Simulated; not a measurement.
## Changed inputs in constrained RPA: ZrSe2 (1H sheet)

Wanted: the sensitivity and cost of U and J for ZrSe2 (1H sheet).

Program: an electronic-structure code. Level of theory: constrained RPA on PBEsol, plane waves, PAW. Results are calculated unless marked as measured.

**1. The starting structure**

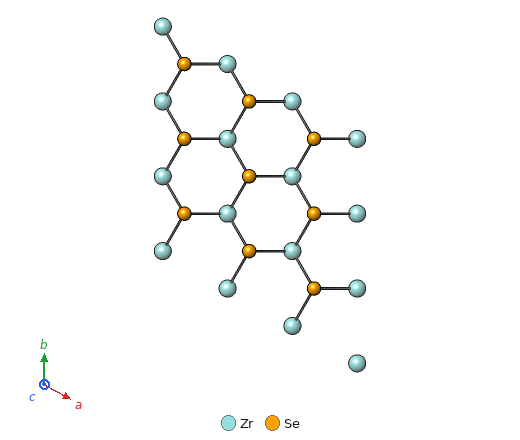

The starting structure, seen from above (zirconium light teal, selenium orange). 3×3×1 cells are drawn. Bonds to atoms that aren't drawn are left out. Some periodic images of atoms are drawn too.

The cell holds 3 atoms: 1 Zr and 2 Se. Cell: a = 3.644 Å, b = 3.644 Å, c = 30.630 Å, α = 90.0°, β = 90.0°, γ = 120.0°. Vacuum lies along c.

The structure was relaxed with PBEsol. The structure was generated from a model, not taken from a measurement. The runs that relaxed it are not among those shown. The program's search for lower electronic states was switched off, so nothing shows that the state found is the lowest. The default PAW set here is soft_2. Its files were made with PBE. The Coulomb interaction is cut off across the vacuum.

**2. Base: Zr d, bands c1 to c5, 6×6×1 mesh, medium accuracy**

Constrained RPA screens the interaction with every transition except those inside the target bands, which a later many-body model would treat itself.

Input file input.yaml:

```yaml
crystal:
  lattice:
    - [-3.15596551, 1.82209753, 0.0]
    - [0.0, -3.64419507, 0.0]
    - [0.0, 0.0, 30.62976044]
  atoms:
    - { symbol: Zr, position: [0.0, 0.0, 0.3113549128] }
    - { symbol: Se, position: [0.3333333333, 0.6666666667, 0.3662610934] }
    - { symbol: Se, position: [0.3333333333, 0.6666666667, 0.2564487321] }
  periodic: [true, true, false]
kpoints:
  mp_grid: { grid: [6, 6, 1] }
hamiltonian:
  xc: pbesol
scf:
  occupations: { method: gaussian, width: 0.08 }
  n_extra_bands: 19
  max_iter: 150
  lower_state_search: "off"
output:
  crpa:
    kmesh: [6, 6, 1]
    target_bands: [c1, c5]
    projections: [{ species: Zr, l: d, shell: 4 }]
  local_orbitals:
    kmesh: [12, 12, 1]
    orbitals: [{ species: Zr, l: d, shell: 4 }]
    window: { bands: [c1, c5] }
    seedname: lo
```

Command:

```console
$ dft run input.yaml --threads 4 --pin off --max-ram 14745MiB --backend cpu --events-out ev --progress --plain --runs-dir out
```

Numbers of over 12 decimals in the logs are rounded to 6 here.

The log of the run:

```text
scf.n_extra_bands = 19 over 22 filled bands (N_el = 44.0): the run solves 41 bands
Engine: dft, aarch64-unknown-linux-gnu
Pseudopotentials: kind: paw
Pseudopotential: Zr, paw, valence charge 12, recommended cutoff 420 eV (normal), Zr.paw
Pseudopotential: Se, paw, valence charge 16, recommended cutoff 420 eV (normal), Se.paw
Functional definition: PBEsol
  exchange = pbesol_x
  correlation = pbesol_c
Crystal: 3 atoms, lattice volume = 352.271 Å³
Basis set: ecut = 420 eV, 6799 PW (Γ)
Bands: 41, of which v1, the nominal top of the filled ones, is band 22 counted from 1 (21 counted from 0)
Symmetry: 12 space group operations
Space group: P-6m2 (ITA 187), of the structure as read, at distance tolerance 7.1e-5 Å
k-points: 7 of 36 (time reversal used)
Non-local potential: Zr, projectors of the file, l = 0: 3, l = 1: 2, l = 2: 2, l = 3: 2
Non-local potential: Se, projectors of the file, l = 0: 2, l = 1: 2, l = 2: 3, l = 3: 1
PAW form: soft (Blöchl's): semilocal exchange-correlation on the pseudo side does not see the compensation charge
PAW frozen core: Zr, regenerated for the run's functional, and the local potential with it (the file was generated under x = pbe(κ = 0.804, μ = 0.219515), c = pbe(β = 0.066725))
PAW frozen core: Se, regenerated for the run's functional, and the local potential with it (the file was generated under x = pbe(κ = 0.804, μ = 0.219515), c = pbe(β = 0.066725))
PAW one-centre angular grid: Zr, 590 points (default); XC on 64 Gauss nodes
PAW one-centre angular grid: Se, 590 points (default); XC on 64 Gauss nodes
Initial density: superposition of atomic densities (neutral atoms: chi_scale 0, normalization atom), corrected by the library's trained network
Initial wavefunctions: pseudopotential atomic-orbital guess
Functional: x = pbesol(κ = 0.804, μ = 0.123457), c = pbesol(β = 0.046)
SCF iter   1: F=—  HF=-14980.587693 eV  |F-HF|=—  |Δ(HF+E_count)|=         —  Δρ=2.00e-3  dr2=1.01e-2  ethr=1.77e-3  ⟨swp⟩=9.4  Hψ=1805  notcnv=0  defer=57
preconditioner: auto → Resta (q_TF=auto, 1.929 Å⁻¹)  ε∞=1.4  [insulator: Δε(μ)=0.850 eV  Ē_g=12.242 eV  σ=0.080 eV  W_gap=1.00  n_scr=18 (ndim 8)  ℏωp=7.9 eV  f_vac=0.770  D(μ)=0.00/eV (n_scr^D=0)  ε∞_Penn≈1.4  vacuum switching on, ρ_ref=1.1e-2 e/Å³]
SCF iter   2: F=—  HF=-14980.588097 eV  |F-HF|=—  |Δ(HF+E_count)|=   4.04e-4  Δρ=1.17e-3  dr2=7.15e-3  ethr=2.29e-5  ⟨swp⟩=3.7  Hψ=562  notcnv=0  defer=88
SCF iter   3: F=—  HF=-14980.589217 eV  |F-HF|=—  |Δ(HF+E_count)|=   1.12e-3  Δρ=7.84e-4  dr2=4.60e-3  ethr=1.62e-5  ⟨swp⟩=2.4  Hψ=256  notcnv=0  defer=88
SCF iter   4: F=—  HF=-14980.589463 eV  |F-HF|=—  |Δ(HF+E_count)|=   2.46e-4  Δρ=1.88e-4  dr2=6.10e-5  ethr=1.05e-5  ⟨swp⟩=2.1  Hψ=243  notcnv=0  defer=88
[...]
SCF 1 converged in 7 iterations: F = -14980.589571 eV  dr2 = 1.32e-8
[...]
NSCF: frozen V_eff on 22 k-points
NSCF: frozen V_eff on 7 k-points
[...]
cRPA screening: q 1/36
cRPA screening: q 2/36
cRPA screening: q 8/36 (q-point 3)
cRPA screening: q 14/36 (q-point 4)
cRPA screening: q 17/36 (q-point 8)
cRPA screening: q 23/36 (q-point 9)
cRPA screening: q 35/36 (q-point 15)
SCF converged after 7 iterations
Free energy (F): -14980.589571 eV
Harris-Foulkes:  -14980.589571 eV  (|F-HF|=4.93e-9)
Internal energy: -14980.589571 eV  (E = F + TS)
E sigma→0 (E₀):  -14980.589571 eV
Fermi energy:    -5.977389 eV
--- Per-component energies (eV) ---
  E_band       = -1528.002107
  E_kinetic    = 571.415386
  E_local      = -95644.095065  (includes V_loc(G=0)·N_el)
  E_nonlocal   = -1105.477758
  E_hartree    = 47341.086632
  E_xc         = -368.019267
  E_vxc        = -387.592673  (∫ρ·V_xc dr)
  E_paw        = -6634.840854  (= ΣΔE_a)
  E_vpaw       = 355.561764  (= ΣTr[D̂ρ^β])
  E_aug_tail   = -0.001150  (compensation charges beyond the density's cutoff)
  E_ewald      = 40857.159884
  E_core_change = 2.182621  (= ΣΔE_core)
  E_smearing   = -0.000000  (= −TS)
  E_closure    = -0.000000  (closes the sum)
  Σ components = -14980.589571   (vs F -14980.589571, Δ=0.00e0)
--- Band table (eV; the first three rows and the last of 7) ---
  k-point 0: bands = [... 18 lower, -7.4833, -6.7707, -6.5395, -6.5395, -4.3476, -2.6155, -2.6155, -2.4967, ... 15 higher]
  k-point 1: bands = [... 18 lower, -7.6308, -7.2516, -6.9869, -6.4132, -4.8002, -2.7832, -2.7448, -2.6977, ... 15 higher]
  k-point 2: bands = [... 18 lower, -8.7757, -7.6426, -6.8218, -6.6972, -5.5639, -2.7671, -2.5196, -2.1088, ... 15 higher]
  k-point 6: bands = [... 18 lower, -8.8866, -8.6148, -7.8756, -6.9813, -4.8003, -3.4015, -1.6838, -1.5971, ... 15 higher]
  ° read free of the cell's end (the report's vacuum.weakly_bound_levels)
  °? not known for the slab's own: over its row's bound_up_to_ev there, or no deeper under its free states than its continued_xc_part_ev in size
--- cRPA (band scheme, projected local orbitals): target bands 23..27 (1-based), 5 Wannier function(s), 6×6×1 mesh, 54 bands' worth read of 59 solved, ecut_chi 136.0 eV, v(q+G=0) probe_charge, pair densities all_electron ---
  χ-basis size per q: N_G = 1224..1302
  window electrons = 0.0000, filled by tetrahedron_uncorrected; constrained ε̄⁻¹(q = 0, 0) head = 0.475579; min gauge Gram eig = 0.4677
  Kanamori averages over each shell's own Wannier functions (sites counted from 0, functions from 1):
    Site 0, 4D, 5 of 5 d orbitals (Wannier functions 1, 2, 3, 4, 5; wannier90's mr 1, 2, 3, 4, 5):
      screened: U = 2.0279 eV, U' = 1.6423 eV, J = 0.1865 eV
      screened d-shell averages: U_bar = F0 = 1.7195 eV, J_bar = 0.2636 eV
      screened, to within: U = 3.6e-3 eV, U' = 3.6e-3 eV, J = 3.5e-4 eV
      screened d-shell averages, to within: U_bar = 2.9e-3 eV, J_bar = 5.2e-4 eV
      bare: V = 8.5477 eV, V' = 7.9575 eV, J = 0.2831 eV
      bare d-shell averages: V_bar = F0 = 8.0756 eV, J_bar = 0.4011 eV
  Hermiticity witness max|P − P†| over intra, direct and exchange elements: 1.24e-14 eV (screened), 8.88e-16 eV (bare)
  Reality witness max|Im| over intra, direct and exchange elements: 1.61e-12 eV (screened), 4.04e-14 eV (bare)
```

It took 8.5 min on 4 threads of Arm Neoverse V1, shared host; peak memory 2.1 GiB; 33 min of CPU time.

This step gave:

| Quantity | Value |
| --- | --- |
| U | 2.028 eV |
| U prime (inter-orbital) | 1.642 eV |
| J | 0.1865 eV |
| bare V | 8.548 eV |
| bare J | 0.2831 eV |
| stated bound on U | 0.003557 eV |
| U over bare V | 0.2372 |
| electrons in the window | 0 |
| head of the constrained inverse dielectric matrix | 0.4756 |
| least eigenvalue of the projection's overlap | 0.4677 |
| target functions | 5 |
| bands in the sums | 54 |
| r.m.s. miss of the model bands | 0.001073 eV |
| width of the target bands | 4.706 eV |
| weight of the projected orbitals in the window | 0.6614 |

On the Zr d shell, screening brings the on-site interaction from 8.5 eV down to U = 2.03 eV.

**3. Changed: 3×3×1 mesh**

Edit input.yaml of step 2 so:

```diff
@@ -21,9 +21,4 @@
   crpa:
-    kmesh: [6, 6, 1]
+    kmesh: [3, 3, 1]
     target_bands: [c1, c5]
     projections: [{ species: Zr, l: d, shell: 4 }]
-  local_orbitals:
-    kmesh: [12, 12, 1]
-    orbitals: [{ species: Zr, l: d, shell: 4 }]
-    window: { bands: [c1, c5] }
-    seedname: lo
```

The log of the run:

```text
[...]
Crystal: 3 atoms, lattice volume = 352.271 Å³
Basis set: ecut = 420 eV, 6799 PW (Γ)
Bands: 41, of which v1, the nominal top of the filled ones, is band 22 counted from 1 (21 counted from 0)
Symmetry: 12 space group operations
[...]
k-points: 7 of 36 (time reversal used)
[...]
SCF iter   1: F=—  HF=-14980.587693 eV  |F-HF|=—  |Δ(HF+E_count)|=         —  Δρ=2.00e-3  dr2=1.01e-2  ethr=1.77e-3  ⟨swp⟩=9.4  Hψ=1805  notcnv=0  defer=57
[...]
SCF iter   7: F=-14980.589571 eV  HF=-14980.589571 eV  |F-HF|=4.93e-9  |Δ(HF+E_count)|=   4.05e-7  Δρ=1.84e-6  dr2=1.32e-8  ethr=2.27e-10  ⟨swp⟩=21.0  Hψ=2243  notcnv=0
SCF 1 converged in 7 iterations: F = -14980.589571 eV  dr2 = 1.32e-8
[...]
NSCF: frozen V_eff on 3 k-points
[...]
cRPA screening: q 1/9
cRPA screening: q 2/9
cRPA screening: q 8/9 (q-point 5)
SCF converged after 7 iterations
Free energy (F): -14980.589571 eV
[...]
Internal energy: -14980.589571 eV  (E = F + TS)
E sigma→0 (E₀):  -14980.589571 eV
Fermi energy:    -5.977389 eV
[...]
--- Band table (eV; the first three rows and the last of 7) ---
  k-point 0: bands = [... 18 lower, -7.4833, -6.7707, -6.5395, -6.5395, -4.3476, -2.6155, -2.6155, -2.4967, ... 15 higher]
  k-point 1: bands = [... 18 lower, -7.6308, -7.2516, -6.9869, -6.4132, -4.8002, -2.7832, -2.7448, -2.6977, ... 15 higher]
  k-point 2: bands = [... 18 lower, -8.7757, -7.6426, -6.8218, -6.6972, -5.5639, -2.7671, -2.5196, -2.1088, ... 15 higher]
  k-point 6: bands = [... 18 lower, -8.8866, -8.6148, -7.8756, -6.9813, -4.8003, -3.4015, -1.6838, -1.5971, ... 15 higher]
  ° read free of the cell's end (the report's vacuum.weakly_bound_levels)
[...]
χ-basis size per q: N_G = 1224..1284
[...]
screened: U = 1.8658 eV, U' = 1.4786 eV, J = 0.1843 eV
      screened d-shell averages: U_bar = F0 = 1.5560 eV, J_bar = 0.2618 eV
      screened, to within: U = 3.8e-3 eV, U' = 3.8e-3 eV, J = 4.0e-4 eV
      screened d-shell averages, to within: U_bar = 3.0e-3 eV, J_bar = 5.9e-4 eV
      bare: V = 8.7365 eV, V' = 8.1479 eV, J = 0.2802 eV
      bare d-shell averages: V_bar = F0 = 8.2656 eV, J_bar = 0.3979 eV
[...]
```

It took 1.7 min on 4 threads; peak memory 1.9 GiB; 6.5 min of CPU time.

Numbers from this step:

```
U                                                 : 1.866 eV
U prime (inter-orbital)                           : 1.479 eV
J                                                 : 0.1843 eV
bare V                                            : 8.736 eV
bare J                                            : 0.2802 eV
stated bound on U                                 : 0.003749 eV
U over bare V                                     : 0.2136
electrons in the window                           : 0
head of the constrained inverse dielectric matrix : 0.4255
least eigenvalue of the projection's overlap      : 0.4677
target functions                                  : 5
bands in the sums                                 : 54
width of the target bands                         : 4.706 eV
weight of the projected orbitals in the window    : 0.6614
```

On the Zr d shell, screening brings the on-site interaction from 8.7 eV down to U = 1.87 eV.

**4. Changed: sums over states on smooth products**

Edit input.yaml of step 3 so:

```diff
@@ -21,4 +21,8 @@
   crpa:
-    kmesh: [3, 3, 1]
+    kmesh: [6, 6, 1]
     target_bands: [c1, c5]
     projections: [{ species: Zr, l: d, shell: 4 }]
+    accuracy: sum_over_states
+    pair_densities: pseudo
+    n_empty_bands: 44
+    ecut_chi: 136
```

The log of the run:

```text
[...]
Crystal: 3 atoms, lattice volume = 352.271 Å³
Basis set: ecut = 420 eV, 6799 PW (Γ)
Bands: 41, of which v1, the nominal top of the filled ones, is band 22 counted from 1 (21 counted from 0)
Symmetry: 12 space group operations
[...]
k-points: 7 of 36 (time reversal used)
[...]
χ-basis size per q: N_G = 1224..1302
[...]
U and J over all bands: no bound (output.crpa.accuracy: sum_over_states); those below are of the sums over the bands read on the sphere of ecut_chi alone
[...]
screened: U = 2.1207 eV, U' = 1.6734 eV, J = 0.2171 eV
      screened d-shell averages: U_bar = F0 = 1.7628 eV, J_bar = 0.3066 eV
      bare: V = 8.5477 eV, V' = 7.9575 eV, J = 0.2831 eV
      bare d-shell averages: V_bar = F0 = 8.0756 eV, J_bar = 0.4011 eV
[...]
[key lines of the parts left out:]
SCF converged after 7 iterations
Free energy (F): -14980.589571 eV
Fermi energy:    -5.977389 eV
```

Run time: 28 s. Hardware: 4 threads; peak memory 0.97 GiB.

This variant gives U = 2.12 eV against 2.03 eV. It is a finite sum over empty states with no bound on its error and stays out of the table below.

**5. Changed: smooth pair densities**

Edit input.yaml of step 4 so:

```diff
@@ -24,5 +24,2 @@
     projections: [{ species: Zr, l: d, shell: 4 }]
-    accuracy: sum_over_states
     pair_densities: pseudo
-    n_empty_bands: 44
-    ecut_chi: 136
```

The log of the run:

```text
[...]
Crystal: 3 atoms, lattice volume = 352.271 Å³
Basis set: ecut = 420 eV, 6799 PW (Γ)
Bands: 41, of which v1, the nominal top of the filled ones, is band 22 counted from 1 (21 counted from 0)
Symmetry: 12 space group operations
[...]
k-points: 7 of 36 (time reversal used)
[...]
screened d-shell averages: U_bar = F0 = 1.7200 eV, J_bar = 0.2655 eV
      screened, to within: U = 1.8e-3 eV, U' = 1.8e-3 eV, J = 1.6e-4 eV
      screened d-shell averages, to within: U_bar = 1.5e-3 eV, J_bar = 2.3e-4 eV
      screened, sum over states alone: U = 2.1337 eV, U' = 1.6832 eV, J = 0.2188 eV
      screened d-shell averages, sum over states alone: U_bar = F0 = 1.7733 eV, J_bar = 0.3089 eV
      bare: V = 8.5477 eV, V' = 7.9575 eV, J = 0.2831 eV
      bare d-shell averages: V_bar = F0 = 8.0756 eV, J_bar = 0.4011 eV
[...]
[key lines of the parts left out:]
SCF converged after 7 iterations
Free energy (F): -14980.589571 eV
Fermi energy:    -5.977389 eV
```

Run time: 7.9 min. Hardware: 4 threads; peak memory 2 GiB; 31 min of CPU time.

This step gave:

- U: 2.031 eV
- U prime (inter-orbital): 1.642 eV
- J: 0.1878 eV
- bare V: 8.548 eV
- bare J: 0.2831 eV
- stated bound on U: 0.001727 eV
- U over bare V: 0.2376
- electrons in the window: 0
- head of the constrained inverse dielectric matrix: 0.4756
- least eigenvalue of the projection's overlap: 0.4677
- target functions: 5
- bands in the sums: 54
- width of the target bands: 4.706 eV
- weight of the projected orbitals in the window: 0.6614

On the Zr d shell, screening brings the on-site interaction from 8.5 eV down to U = 2.03 eV.

[end of part 1 of 2]

[Paths, hosts, dates, memory and timing lines, banners, echoed tables and standing remarks are left out of the program output.]

[Logs are printed without paths, hosts, clocks, repeated set-up lines and the standing remarks that a program may print on its own settings, such as how far it seeks lower states.]

[Runs of the session that timed out or met a known fault of the program may be left out.]

[Hosts, paths, dates, database ids (printed as entryN), source tags and the programs' standing remarks are cut or masked in the printed files.]
